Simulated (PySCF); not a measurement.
# Single-point calculation of GeH2Cl2

- system: GeH2Cl2
- method: RPA (BLYP)/x2c-TZVPall, RKS, sfX2C (PySCF 2.14.0)

The geometry comes from this level: PBE0-D4/def2-TZVP.

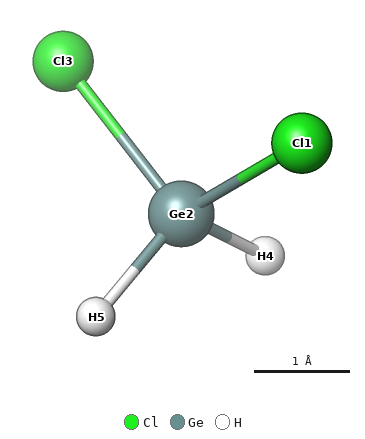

*The structure as given in the input (ball-and-stick view, seen at a tilt; atoms are numbered from 1 in the order of the input). Sticks mark near contacts.*

Input (input.py):
```python
# [Cl][GeH2][Cl]
from pyscf import gto, dft
from pyscf.gw.rpa import RPA

mol = gto.M(
    atom=[
    ('Cl', (-1.771500, -0.157700, 0.977200)),
    ('Ge', (0.027400, 0.080300, -0.156400)),
    ('Cl', (1.579400, -1.030200, 0.811000)),
    ('H', (-0.198900, -0.525000, -1.541400)),
    ('H', (0.413600, 1.558900, -0.131900)),
],
    verbose=3,
    charge=0,
    max_memory=1860,
    basis='x2c-tzvpall',
)

mf = dft.RKS(mol)
mf.xc = 'blyp'
mf = mf.sfx2c1e()
mf.conv_tol = 1e-10
mf.grids.level = 4
mf.kernel()
if not mf.converged:
    mf = mf.newton().run(mf.mo_coeff, mf.mo_occ)

rpa = RPA(mf, frozen=19)
rpa.kernel()
e_exx = mf.to_hf().energy_tot(mf.make_rdm1())
e_tot = e_exx + rpa.e_corr
print(f'total energy: {e_tot:.8f} hartree')
```

Launch command:
```bash
OMP_NUM_THREADS=1 python input.py
```

The program's output:
```
converged SCF energy = -3023.44603371267

WARN: Even tempered Gaussians are generated as DF auxbasis for  Cl H Ge

WARN: Destination object of to_hf/to_ks method is not an X2C object. Convert dst to X2C object.

E(RPA) = -3021.14631592157  E_corr = -1.01228044723803  E_hf = -3020.13403547433

WARN: Destination object of to_hf/to_ks method is not an X2C object. Convert dst to X2C object.

total energy: -3021.14628933 hartree
```

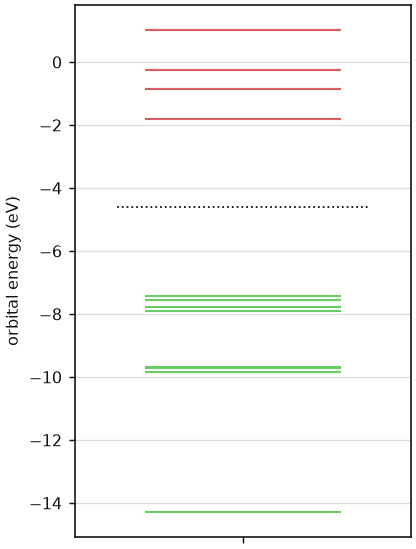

*Orbital energies near the frontier (SCF reference); the dotted line parts filled from empty levels, and levels within 0.02 eV of each other stand side by side.*

Highest filled −7.44 eV, lowest empty −1.80 eV, 5.64 eV apart.

Key numbers:

| quantity | value |
| --- | --- |
| outcome | converged |
| total energy | −3021.146289 hartree |
| SCF energy | −3023.446034 hartree |
| correlation energy | −1.012280 hartree |
| basis functions | 134 |
| HOMO of the SCF reference | −7.44 eV |
| LUMO of the SCF reference | −1.80 eV |
| hardware | 1 thread of Arm Neoverse V2, 24 GiB of memory available, shared host |
| wall time | 35 s |
| peak memory | 0.81 GiB |
